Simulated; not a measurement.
## Nudged elastic band, with input and output: CH$_{5}$B

System: CH$_{5}$B.
Method: RKS PBE0-D4/def2-SVP.

It belongs to a series of runs on one base structure; here: band between the two ends.

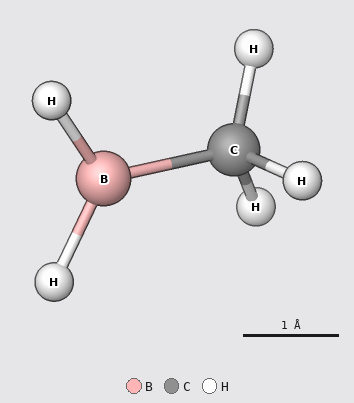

*The input geometry (ball-and-stick view, seen at a tilt).*

Bond lengths as drawn: B–C 1.55 Å, B–H 1.21 Å and C–H 1.10 to 1.11 Å.

**Key numbers**

```tsv
quantity	value
outcome	converged
highest image above the start	4.240 eV
highest image above the end	0.247 eV
hardware	1 thread of Arm Neoverse V1, 24 GiB of memory available, shared host
wall time	94 s
peak memory	0.096 GiB
```

**Remarks**

Whether the highest image is a saddle point, and of what order, was not checked.

**Input**
```yaml
crystal:
  periodic: [false, false, false]
  atoms:
    - { symbol: B, position_ang: [0.445215, -0.01422, 0.045857] }
    - { symbol: C, position_ang: [0.807971, -0.074128, 1.55468] }
    - { symbol: H, position_ang: [-0.009141, -0.380779, 2.223565] }
    - { symbol: H, position_ang: [1.732573, -0.618387, 1.795446] }
    - { symbol: H, position_ang: [1.012481, 0.99277, 1.795278] }
    - { symbol: H, position_ang: [1.304057, -0.090106, -0.805629] }
    - { symbol: H, position_ang: [-0.694659, 0.184849, -0.313897] }
basis:
  gaussian: { orbitals: def2-SVP }
hamiltonian:
  xc: pbe0
  dispersion: d4
neb:
  order_check: false
  images: 5
  f_tol: 0.05
  max_iterations: 60
  final_atoms:
    - { symbol: B, position_ang: [-0.03343559, 0.00089086, -1.10364414] }
    - { symbol: C, position_ang: [1.10087896, -0.10240403, 1.56689069] }
    - { symbol: H, position_ang: [0.2251632, -0.62015097, 1.97843113] }
    - { symbol: H, position_ang: [2.0162346, -0.46979945, 2.04951049] }
    - { symbol: H, position_ang: [1.00361818, 0.97978384, 1.72091925] }
    - { symbol: H, position_ang: [1.20056863, -0.32464833, 0.48042008] }
    - { symbol: H, position_ang: [-0.91453099, 0.53632708, -0.39722749] }
  initial_path:
    images:
      - { positions_ang: [[0.445215, -0.01422, 0.045857], [0.807971, -0.074128, 1.55468], [-0.009141, -0.380779, 2.223565], [1.732573, -0.618387, 1.795446], [1.012481, 0.99277, 1.795278], [1.304057, -0.090106, -0.805629], [-0.694659, 0.184849, -0.313897]] }
      - { positions_ang: [[0.29822936, -0.00532156, 0.02956832], [0.89107031, -0.05198065, 1.5220352], [0.01180397, -0.35806416, 2.08902721], [1.76100787, -0.65477368, 1.80520968], [1.10665499, 0.99774502, 1.80918396], [1.33397044, -0.05921374, -0.54953717], [-0.80423995, 0.13160778, -0.4101872]] }
      - { positions_ang: [[0.15124371, 0.00357687, 0.01327964], [0.97416963, -0.0298333, 1.48939041], [0.03274894, -0.33534932, 1.95448942], [1.78944274, -0.69116036, 1.81497335], [1.20082898, 1.00272004, 1.82308992], [1.36388389, -0.02832149, -0.29344534], [-0.9138209, 0.07836655, -0.5064774]] }
      - { positions_ang: [[0.00425807, 0.01247531, -0.00300904], [1.05726894, -0.00768595, 1.45674561], [0.05369392, -0.31263448, 1.81995163], [1.81787762, -0.72754704, 1.82473703], [1.29500298, 1.00769507, 1.83699587], [1.39379733, 0.00257077, -0.03735351], [-1.02340185, 0.02512533, -0.6027676]] }
      - { positions_ang: [[-0.00830648, 0.00861383, -0.36988741], [1.07180561, -0.03925864, 1.49346064], [0.11085035, -0.41513998, 1.87277813], [1.88399661, -0.64163117, 1.89966151], [1.19787471, 0.99839132, 1.79830367], [1.32938776, -0.10650227, 0.13523769], [-0.98711156, 0.19552591, -0.53425423]] }
      - { positions_ang: [[-0.02087104, 0.00475235, -0.73676578], [1.08634229, -0.07083134, 1.53017567], [0.16800677, -0.51764547, 1.92560463], [1.95011561, -0.55571531, 1.974586], [1.10074644, 0.98908758, 1.75961146], [1.2649782, -0.2155753, 0.30782888], [-0.95082127, 0.3659265, -0.46574086]] }
      - { positions_ang: [[-0.03343559, 0.00089086, -1.10364414], [1.10087896, -0.10240403, 1.56689069], [0.2251632, -0.62015097, 1.97843113], [2.0162346, -0.46979945, 2.04951049], [1.00361818, 0.97978384, 1.72091925], [1.20056863, -0.32464833, 0.48042008], [-0.91453099, 0.53632708, -0.39722749]] }
```

Launch command:
```bash
dft run input.yaml --threads 1 --pin off --max-ram 2048MiB --backend cpu --events-out ev --progress --plain --runs-dir out
```

**Output**
```
Engine: dft, aarch64-unknown-linux-gnu
Functional definition: PBE0
  parameter a = 0.25
  parameter kappa = 0.804
  parameter beta = 0.06672455060314922
  exchange = (1 - a)*pbe_x(kappa = kappa, mu = beta*pi^2/3) + a*exact_x
  correlation = pbe_c(beta = beta)
601 factors; integrals over basis functions are off by at most 4.3e-4 eV
mean field evaluation 1: about -1786.7764 eV, gradient 3.8e1 eV
mean field evaluation 2: about -1786.3782 eV, gradient 3.9e1 eV
mean field evaluation 4: about -1790.3787 eV, gradient 4.8e-1 eV
mean field evaluation 8: about -1790.3790 eV, gradient 1.4e-3 eV
mean field -1790.37904819 eV, -65.7952164584 hartree, gradient 5.6e-5 eV, S^2 0.000000; 0 other end points of the search recorded, 0 dependent functions left out
the calculation of the forces begins
reference -1790.37907086 eV, -65.7952172916 hartree; 8, 8 occupied and 45, 45 virtual orbitals, 601 factors
601 factors; integrals over basis functions are off by at most 1.2e-3 eV
mean field evaluation 16: about -1786.3842 eV, gradient 4.6e-1 eV
mean field -1786.38188819 eV, -65.6483235379 hartree, gradient 3.9e-5 eV, S^2 0.000000; 0 other end points of the search recorded, 0 dependent functions left out
[... from here on the field's lines of each further geometry are left out, up to the last ...]
NEB iter   1: max|band force component| = 1.129e1 eV/Å  barrier→ = 6.0932 eV  barrier← = 2.1007 eV  Δτ_max = 0.2000 Å  (159 SCF iters)
NEB iter   2: max|band force component| = 3.696e0 eV/Å  barrier→ = 4.5340 eV  barrier← = 0.5415 eV  Δτ_max = 0.2000 Å  (129 SCF iters)
NEB iter   3: max|band force component| = 2.110e0 eV/Å  barrier→ = 4.6234 eV  barrier← = 0.6310 eV  Δτ_max = 0.2000 Å  (126 SCF iters)
NEB iter   4: max|band force component| = 1.789e0 eV/Å  barrier→ = 4.3247 eV  barrier← = 0.3323 eV  Δτ_max = 0.2000 Å  (127 SCF iters)
NEB iter   5: max|band force component| = 2.818e0 eV/Å  barrier→ = 4.4245 eV  barrier← = 0.4320 eV  Δτ_max = 0.0972 Å  (131 SCF iters)
NEB iter   6: max|band force component| = 8.312e-1 eV/Å  barrier→ = 4.3433 eV  barrier← = 0.3509 eV  Δτ_max = 0.0998 Å  (126 SCF iters)
NEB iter   7: max|band force component| = 1.048e0 eV/Å  barrier→ = 4.3178 eV  barrier← = 0.3253 eV  Δτ_max = 0.1004 Å  (125 SCF iters)
NEB iter   8: max|band force component| = 1.010e0 eV/Å  barrier→ = 4.2429 eV  barrier← = 0.2504 eV  Δτ_max = 0.1000 Å  (124 SCF iters)
NEB iter   9: max|band force component| = 3.458e-1 eV/Å  barrier→ = 4.2205 eV  barrier← = 0.2281 eV  CI = image 3  Δτ_max = 0.1366 Å  (121 SCF iters)
NEB iter  10: max|band force component| = 6.604e-1 eV/Å  barrier→ = 4.2452 eV  barrier← = 0.2527 eV  CI = image 3  Δτ_max = 0.0683 Å  (119 SCF iters)
NEB iter  11: max|band force component| = 2.511e-1 eV/Å  barrier→ = 4.2412 eV  barrier← = 0.2487 eV  CI = image 3  Δτ_max = 0.1379 Å  (117 SCF iters)
NEB iter  12: max|band force component| = 1.175e-1 eV/Å  barrier→ = 4.2399 eV  barrier← = 0.2475 eV  CI = image 3  Δτ_max = 0.1369 Å  (115 SCF iters)
NEB iter  13: max|band force component| = 1.479e-1 eV/Å  barrier→ = 4.2398 eV  barrier← = 0.2474 eV  CI = image 3  Δτ_max = 0.0683 Å  (117 SCF iters)
NEB iter  14: max|band force component| = 1.088e-1 eV/Å  barrier→ = 4.2398 eV  barrier← = 0.2473 eV  CI = image 3  Δτ_max = 0.0678 Å  (112 SCF iters)
NEB iter  15: max|band force component| = 1.031e-1 eV/Å  barrier→ = 4.2398 eV  barrier← = 0.2473 eV  CI = image 3  Δτ_max = 0.0678 Å  (112 SCF iters)
NEB iter  16: max|band force component| = 1.083e-1 eV/Å  barrier→ = 4.2398 eV  barrier← = 0.2473 eV  CI = image 3  Δτ_max = 0.0340 Å  (109 SCF iters)
the calculation of the forces begins
reference -1786.36322986 eV, -65.6476378570 hartree; 8, 8 occupied and 45, 45 virtual orbitals, 601 factors
601 factors; integrals over basis functions are off by at most 9.1e-4 eV
mean field evaluation 672: about -1786.1339 eV, gradient 1.7e-1 eV
mean field -1786.13400590 eV, -65.6392140316 hartree, gradient 3.3e-5 eV, S^2 0.000000; 1 other end points of the search recorded, 0 dependent functions left out
the calculation of the forces begins
reference -1786.13402858 eV, -65.6392148652 hartree; 8, 8 occupied and 45, 45 virtual orbitals, 601 factors
NEB iter  17: max|band force component| = 4.447e-2 eV/Å  barrier→ = 4.2398 eV  barrier← = 0.2473 eV  CI = image 3  Δτ_max = 0.0000 Å  (209 SCF iters)
```

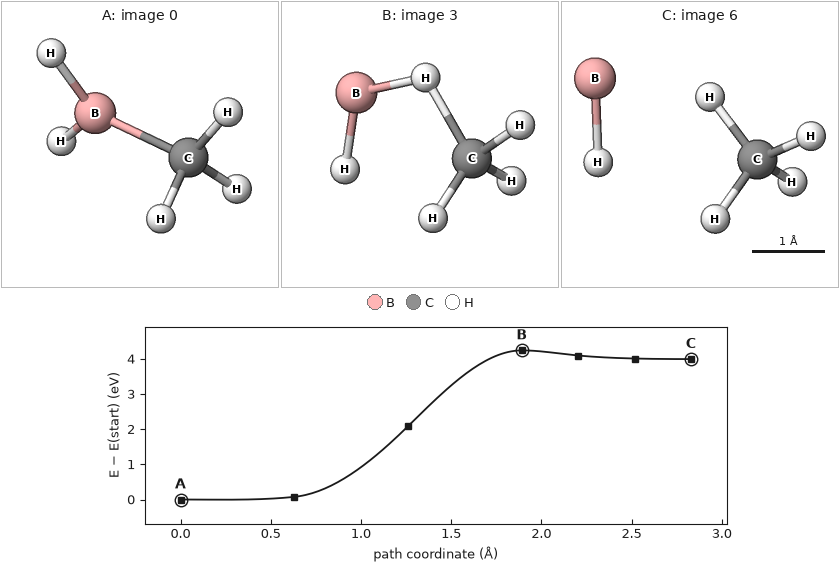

*Images of the last band (counted from 0; ball-and-stick, seen at a tilt) above the energy along the path; the line is a cubic interpolation that uses the forces.*

The highest image is number 3, 4.240 eV above the start and 0.247 eV above the end (the climbing image); the end lies 3.992 eV above the start. The path is 2.83 Å long. The band converged in 17 iterations.

```
Total energy: -1786.18940998 eV, -65.6412500942 hartree
Atom 0 at     0.227906    -0.057982    -0.537868 Å, force     0.000632    -0.000046     0.000214 eV/Å
Atom 1 at     0.947320    -0.041115     1.425006 Å, force    -0.000812    -0.001379     0.000254 eV/Å
Atom 2 at     0.122791    -0.587253     1.899199 Å, force     0.000059     0.000350     0.000451 eV/Å
Atom 3 at     1.916857    -0.432681     1.767894 Å, force     0.000049     0.000383    -0.000106 eV/Å
Atom 4 at     0.881982     1.038291     1.608126 Å, force     0.000195     0.000181    -0.000276 eV/Å
Atom 5 at     1.256075    -0.404044     0.207971 Å, force    -0.000031     0.000439    -0.000641 eV/Å
Atom 6 at    -0.754435     0.484783    -0.075028 Å, force    -0.000090     0.000071     0.000104 eV/Å
Dipole moment:     0.032964     0.091761     0.595204 e Å
this run last wrote the band of iteration 17 to [file]
```

**The last band as extended XYZ (Å, eV, eV/Å)**
```
7
Properties=species:S:1:pos:R:3:forces:R:3 image=0 energy=-1790.42917
B     0.4452   -0.0142    0.0459    0.0002  -0.0001   0.0015
C     0.8080   -0.0741    1.5547    0.0004   0.0023  -0.0010
H    -0.0091   -0.3808    2.2236    0.0006  -0.0001  -0.0008
H     1.7326   -0.6184    1.7954   -0.0008   0.0001   0.0001
H     1.0125    0.9928    1.7953    0.0002  -0.0016   0.0009
H     1.3041   -0.0901   -0.8056    0.0001  -0.0003  -0.0002
H    -0.6947    0.1848   -0.3139   -0.0006  -0.0004  -0.0005
7
Properties=species:S:1:pos:R:3:forces:R:3 image=1 energy=-1790.35400
B     0.4310   -0.0102    0.0407    0.1559  -0.0551   0.2427
C     0.8464   -0.0017    1.5282   -0.0324   0.0340   0.1403
H     0.0831   -0.5624    2.0945   -0.0285   0.0806   0.2030
H     1.8407   -0.4209    1.7323   -0.0358   0.0275   0.0682
H     0.8009    1.0410    1.8859   -0.0572   0.0158   0.2165
H     1.2490   -0.4771   -0.7011   -0.1647  -0.0123  -0.6895
H    -0.6526    0.4313   -0.2853    0.1628  -0.0906  -0.1812
7
Properties=species:S:1:pos:R:3:forces:R:3 image=2 energy=-1788.34271
B     0.3248   -0.0099   -0.1309    0.8749   0.1768   3.6824
C     0.8612   -0.0097    1.4285   -0.7859   0.3565   0.0424
H     0.1043   -0.5981    1.9603   -0.2626   0.2049   0.6855
H     1.8671   -0.4167    1.6963   -0.5187   0.1487  -0.5427
H     0.8376    1.0497    1.7092   -0.2508   0.2325   0.6820
H     1.3710   -0.4859   -0.1957    0.9832  -0.9844  -3.5538
H    -0.7675    0.4705   -0.1724   -0.0401  -0.1350  -0.9958
7
Properties=species:S:1:pos:R:3:forces:R:3 image=3 energy=-1786.18939
B     0.2279   -0.0580   -0.5379    0.0006   0.0000   0.0002
C     0.9473   -0.0411    1.4250   -0.0008  -0.0014   0.0003
H     0.1228   -0.5873    1.8992    0.0001   0.0003   0.0005
H     1.9169   -0.4327    1.7679    0.0000   0.0004  -0.0001
H     0.8820    1.0383    1.6081    0.0002   0.0002  -0.0003
H     1.2561   -0.4040    0.2080    0.0000   0.0004  -0.0006
H    -0.7544    0.4848   -0.0750   -0.0001   0.0001   0.0001
7
Properties=species:S:1:pos:R:3:forces:R:3 image=4 energy=-1786.33631
B     0.1425   -0.0649   -0.7460   -0.1497   0.0117  -0.3180
C     1.0111   -0.0648    1.4562    0.0947  -0.0319   0.0385
H     0.1447   -0.5823    1.8860    0.0514  -0.0243  -0.0223
H     1.9483   -0.4344    1.8875    0.0790  -0.0058   0.1621
H     0.9158    1.0209    1.5826    0.0505  -0.0433  -0.0236
H     1.2025   -0.3675    0.3472   -0.0871   0.0815   0.1983
H    -0.7665    0.4929   -0.1182   -0.0388   0.0120  -0.0350
7
Properties=species:S:1:pos:R:3:forces:R:3 image=5 energy=-1786.42075
B     0.0633   -0.0059   -0.9495   -0.0463   0.0079  -0.0676
C     1.0565   -0.0919    1.5113    0.0666   0.0141   0.0028
H     0.1772   -0.6131    1.9086    0.0184  -0.0107   0.0209
H     1.9740   -0.4472    1.9982    0.0012  -0.0119   0.0476
H     0.9494    0.9922    1.6428    0.0034  -0.0133   0.0169
H     1.2034   -0.3385    0.4225   -0.0143   0.0049   0.0292
H    -0.8252    0.5042   -0.2385   -0.0290   0.0089  -0.0497
7
Properties=species:S:1:pos:R:3:forces:R:3 image=6 energy=-1786.43671
B    -0.0334    0.0009   -1.1036    0.0008  -0.0004  -0.0012
C     1.1009   -0.1024    1.5669    0.0026   0.0029  -0.0007
H     0.2252   -0.6202    1.9784   -0.0002  -0.0013   0.0015
H     2.0162   -0.4698    2.0495   -0.0014  -0.0005   0.0010
H     1.0036    0.9798    1.7209   -0.0010   0.0023   0.0027
H     1.2006   -0.3246    0.4804   -0.0001  -0.0037  -0.0042
H    -0.9145    0.5363   -0.3972   -0.0007   0.0007   0.0009
```
